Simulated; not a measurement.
## RbZnH3 (model cell, started as cubic perovskite with Zn in the octahedra), mode at q = (0.25, -0.5, -0.5) of 784.1i cm⁻¹, pattern of space group no. 140: energy from the parent against largest atomic shift, fitted and tested on a withheld row

System: RbZnH3 (model cell, started as cubic perovskite with Zn in the octahedra), mode at q = (0.25, -0.5, -0.5) of 784.1i cm⁻¹, pattern of space group no. 140, 4 Rb, 4 Zn and 12 H in the cell. Cell as run: a = 5.503, b = 5.503, c = 8.700 Å, angles 71.6, 71.6, 90.0°, 20 atoms. From the study “What RbZnH3 (model cell, started as cubic perovskite with Zn in the octahedra) distorts into”.

Method: DFT PBEsol, scalar-relativistic, plane waves, PAW; PAW set soft_1. Settings shared by all rows: cutoff 420 eV, Methfessel-Paxton occupations, smearing width 0.2 eV. Each path keeps the symmetry of its pattern, so a lower phase may lie along a pattern not tried. A phonon run warned that its eigensolver left some bands unconverged in a pass. The starting cell was built on a prototype and not taken from a measurement, so the phase need not exist.

The table, with one value held back:

| largest atomic shift (Å) | energy from the parent (meV/atom) |
| --- | --- |
| 0 | 0.00 |
| 0.04 | -0.60 |
| 0.08 | ? |
| 0.14 | -6.20 |
| 0.22 | -10.23 |
| 0.32 | -3.94 |
| 0.45 | 46.62 |

**Question.** Fit the rows given and predict the energy from the parent at largest atomic shift = 0.08 Å.

**Law.** Measured from the parent, where it is zero, the energy is expanded in even powers of the amplitude, as for a mode whose two signs are alike. In symbols, E = c2 u² + c4 u⁴ + c6 u⁶, with energy from the parent in meV/atom.

**Fit.** Least squares on 5 rows gives c2 = -385.374, c4 = 3745.47 and c6 = -3483.98.

| largest atomic shift (Å) | computed | fit | computed − fit |
| --- | --- | --- | --- |
| 0.04 | -0.60 | -0.607 | 0.007 |
| 0.14 | -6.20 | -6.141 | -0.059 |
| 0.22 | -10.23 | -10.273 | 0.043 |
| 0.32 | -3.94 | -3.929 | -0.011 |
| 0.45 | 46.62 | 46.619 | 0.001 |

The quadratic term is negative, so the parent is unstable along this mode; the fit's minimum lies at u = 0.236 Å, 10.4 meV/atom down.

**Prediction.** At largest atomic shift = 0.08 Å the law predicts -2.314 meV/atom. The computed value is -2.33 meV/atom, 0.016 below the prediction. The row lies between fitted rows, so this is an interpolation. The miss is smaller than the rms residual of the fit, 0.033.

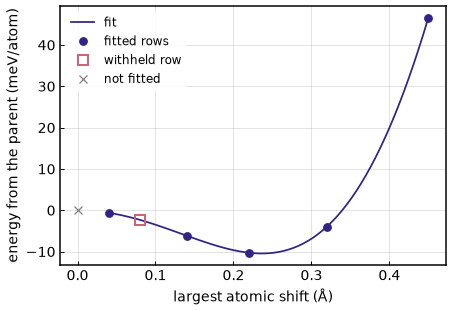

The rows, the fitted law and the withheld row.

Wall times in the study that this comes from, which may hold more runs than are used here (PBEsol, RbZnH3, cutoff 420 eV), all on 8 threads of Intel Xeon at 2.80GHz (Skylake/Cascade Lake), shared host:

| run | atoms | k-mesh | q-mesh | runs | wall time |
| --- | --- | --- | --- | --- | --- |
| SCF | 5 | 4×4×4 | – | 1 | 0.46 s |
| cell relaxation | 5 | 10×10×10 | – | 2 | 1.4 to 4.3 s each |
| cell relaxation | 5 | 12×12×12 | – | 1 | 1.9 s |
| DFPT phonons | 5 | 12×12×12 | – | 1 | 18 s |
| DFPT phonons | 5 | 12×12×12 | 4×4×4 | 1 | 6.7 min |
| SCF | 10 | 10×8×8 | – | 7 | 2.7 to 2.8 s each |
| cell relaxation | 10 | 10×8×8 | – | 1 | 17 s |
| cell relaxation | 10 | 6×6×8 | – | 1 | 4.8 s |
| DFPT phonons | 10 | 6×6×8 | – | 1 | 88 s |
| SCF | 20 | 8×8×8 | – | 7 | 7.7 to 9.7 s each |

[Hosts, paths, dates, database ids (printed as entryN), source tags and the programs' standing remarks are cut or masked in the printed files.]
